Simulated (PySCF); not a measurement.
## Electronic structure of C$_{7}$H$_{14}$N$_{2}$ in real space

The calculation's input:

```
{"job": {"kind": "nmr", "xc": "PBE0", "basis": "pcSseg-1"}, "charge": 0, "multiplicity": 1}
C     -1.568787     1.384499    -0.313855
C     -1.073328     0.140582     0.406887
C     -1.909628    -1.118771     0.111412
C     -0.845705    -2.151459    -0.323553
N      0.423267    -1.630048     0.151080
N      0.270268    -0.227248    -0.061620
C      1.334318     0.528762     0.504067
C      2.686000     0.401452    -0.128720
C      1.898075     1.661565    -0.302364
H     -2.592727     1.603258    -0.019573
H     -0.943225     2.237672    -0.064750
H     -1.531311     1.225699    -1.388160
H     -1.061069     0.337618     1.497232
H     -2.446876    -1.451224     0.999623
H     -2.632879    -0.938845    -0.681083
H     -1.025008    -3.151537     0.068396
H     -0.788167    -2.197102    -1.413504
H      0.511002    -1.822547     1.160059
H      1.299519     0.651966     1.593040
H      2.763597    -0.263672    -0.972700
H      3.553401     0.411345     0.513122
H      1.457977     1.842511    -1.269504
H      2.216535     2.552508     0.217482
```

Launched as:

```sh
OMP_NUM_THREADS=1 python probes_run.py task.json out
```

Geometry: GFN2-xTB.

Level of theory: PBE0/pcSseg-1, SCF density, gas phase, non-relativistic (PySCF).

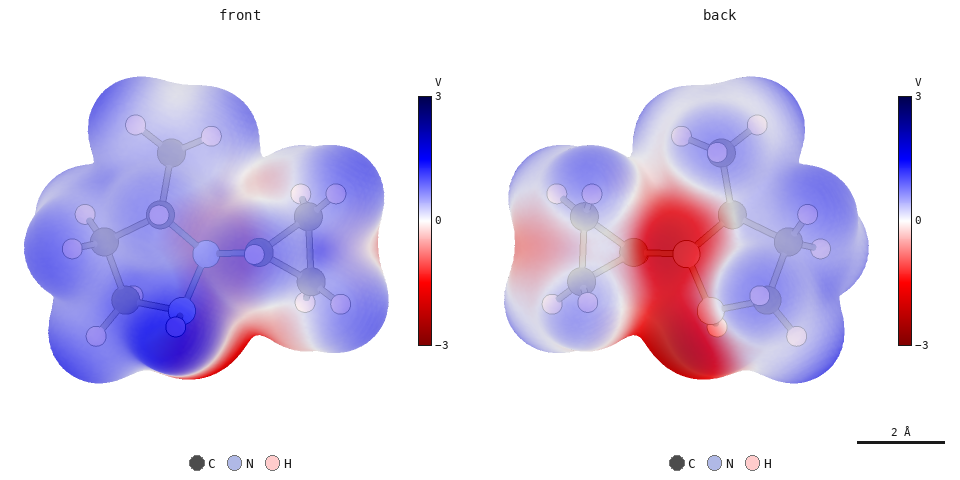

Figure 1. The molecular electrostatic potential painted on the density surface at 0.004 e/bohr³, seen from the front and from behind; the colour scale runs from red (negative) to blue (positive).

Question: Where is the surface potential most negative and most positive?

Answer: The most negative region (about −2.2 V, or −51 kcal/mol for a unit charge) lies over N5, the most positive (about +1.5 V, or +35 kcal/mol for a unit charge) over H18. N5 is a likely acceptor of a hydrogen bond.

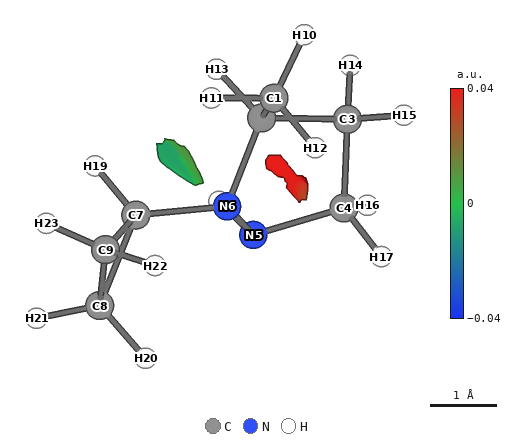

Figure 2. Non-covalent interaction (NCI) plot: the surface where the reduced density gradient is 0.5, for densities under 0.05 a.u., coloured by sign(λ₂)ρ; seen at an oblique angle.

Question: Which non-covalent interactions does the plot reveal?

Answer:
- Between H11 and C1 on one side and C7 and C9 on the other: a weak contact (green)
- Inside the ring or cage of C2, C3, C4, N5 and N6: steric crowding (red)

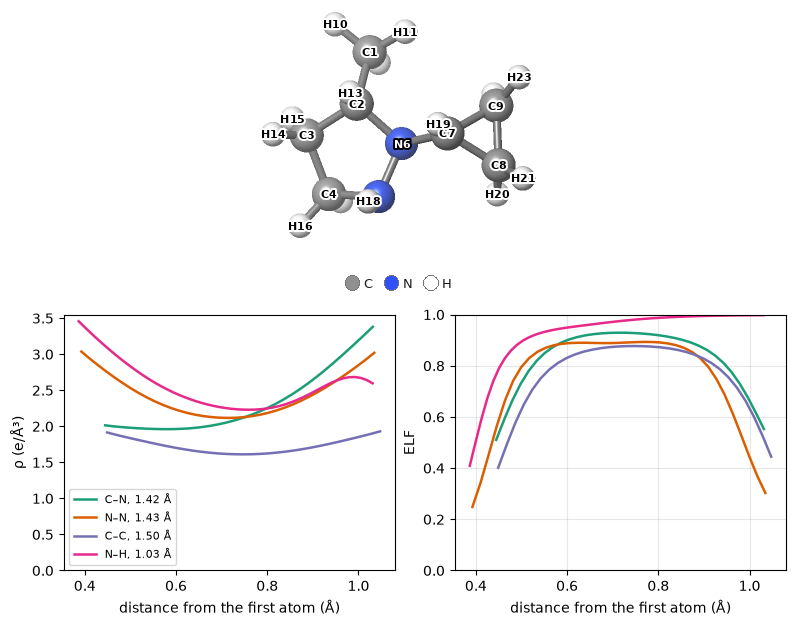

Figure 3. Electron density and ELF along straight lines between neighbouring atoms. The curves leave out the atomic cores. The structure is drawn too.

Question: What kind of bonding do the profiles show?

Answer: C–N (1.42 Å): ρ is about 2.1 e/Å³ halfway; the ELF peaks at about 0.95 between the atoms (a covalent bond).
N–N (1.43 Å): the density is about 2.1 e/Å³ at the midpoint; the ELF peaks at about 0.90 between the atoms, as expected for localised, covalent bonding.
C–C (1.50 Å): ρ at the midpoint is about 1.6 e/Å³; the ELF peaks at about 0.90 between the atoms: localised, covalent bonding.
N–H (1.03 Å): ρ is about 2.8 e/Å³ halfway; the ELF climbs to about 1 towards the hydrogen, as it does in any bond to H: a covalent bond by its length.

Time and hardware: the PBE0/pcSseg-1 NMR shielding run behind this (23 atoms in its input) took 49 s on one thread of AMD EPYC 7B13, with a peak memory of 1 GiB. The host was shared with other jobs.
